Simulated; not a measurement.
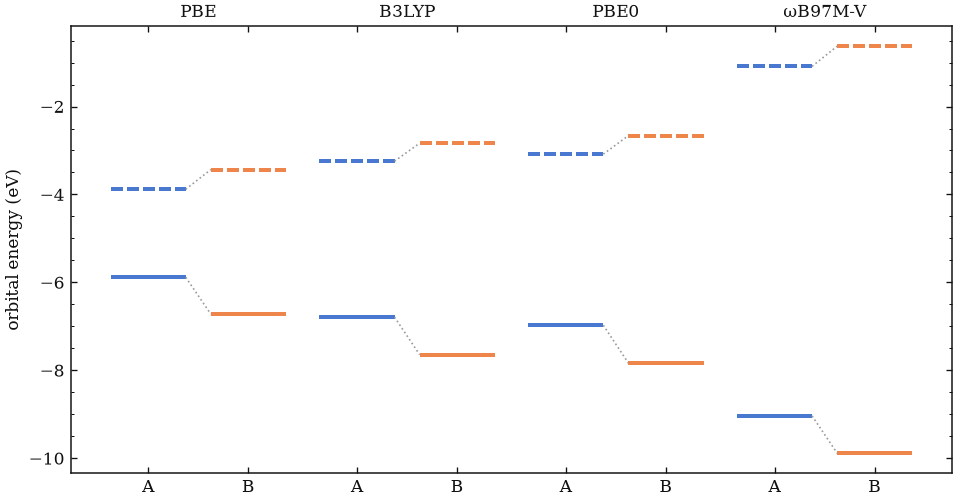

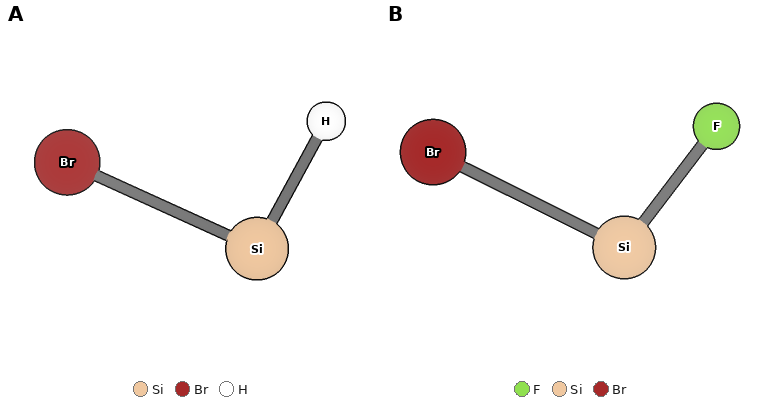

One change: A, SiHBr (SMILES [SiH]Br), becomes B, SiBrF (SMILES F[Si]Br). H on Si is replaced by F. HOMO (solid) and LUMO (dashed) computed in def2-TZVPP at PBE0-D4/def2-TZVP geometries, both minima by their frequencies, gas phase.

### What does the change do to HOMO and LUMO?

PBE: the HOMO falls by 0.84 eV, the LUMO rises by 0.45 eV, and the separation goes from 2.00 to 3.29 eV. B3LYP: the HOMO falls by 0.85 eV, the LUMO rises by 0.41 eV, and the separation goes from 3.55 to 4.81 eV. PBE0: the HOMO falls by 0.86 eV, the LUMO rises by 0.42 eV, and the separation goes from 3.89 to 5.17 eV. ωB97M-V: the HOMO falls by 0.85 eV, the LUMO rises by 0.46 eV, and the separation goes from 7.95 to 9.26 eV.

### Do the functionals agree on the effect?

They agree on the direction for both levels; the HOMO shift lies between −0.86 and −0.84 eV and the LUMO shift between 0.41 and 0.46 eV, while the separations themselves differ by up to 6.0 eV between functionals.
